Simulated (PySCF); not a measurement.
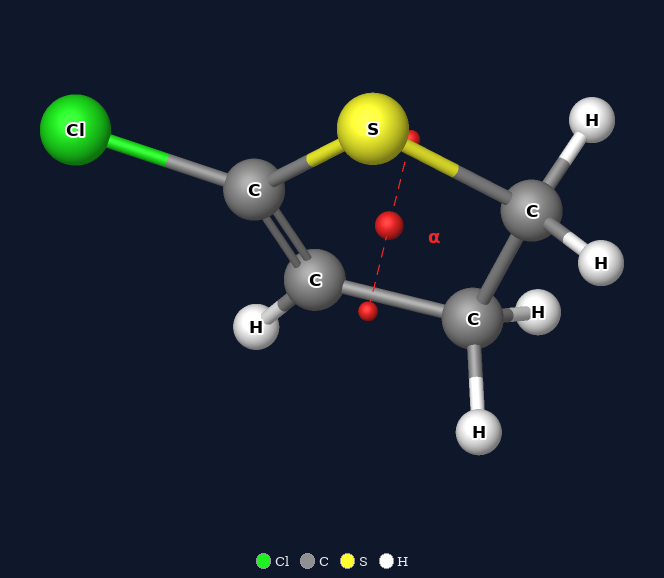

The small points mark where nucleus-independent chemical shifts (NICS) were computed: at the centre of each lettered ring and 1 Å above and below it. Computed geometry: GFN2-xTB optimisation. No frequency run is at hand to confirm it as a minimum. Level of theory: GIAO PBE0/pcSseg-1 NMR shielding, non-relativistic, gas phase (PySCF 2.14.0).

Give NICS(0), NICS(1) and the out-of-plane component NICS(1)zz for each ring (means of the two sides).

```
ring  members  NICS(0)  NICS(1)  NICS(1)zz
   α      C4S     −5.2     −2.4        0.3
```

Values in ppm.

Question. What do the values say about the ring currents?

Answer. Ring α: weak, as in a non-aromatic ring. NICS is one index among several.

Timing: the PBE0/pcSseg-1 NMR shielding run behind this (11 atoms in its input) took 13 s on one thread of Arm Neoverse V1, with a peak memory of 0.69 GiB. The host was shared with other jobs.
